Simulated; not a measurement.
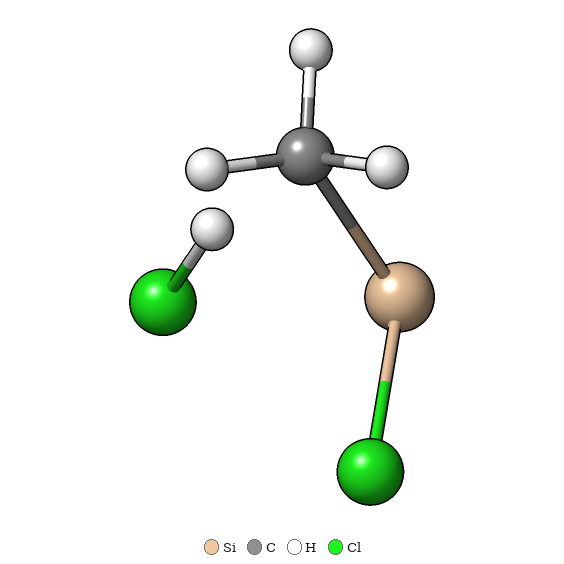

Sticks follow a distance rule. Harmonic vibrations computed with RKS PBE0-D4/def2-TZVP at a stationary point of the same level.

How many imaginary frequencies does it have?

Answer. A first-order saddle point: one imaginary frequency, 784i cm⁻¹.

List the wavenumbers.

Answer. 18 modes: 784i, 131, 178, 235, 298, 387, 489, 538, 609, 882, 929, 1247, 1397, 1436, 1578, 3007, 3073, 3145 cm⁻¹.

Cost: the PBE0-D4/def2-TZVP vibrational analysis behind this (8 atoms in its input) needed 91 s on 4 threads (processor not recorded). The program was a development build.
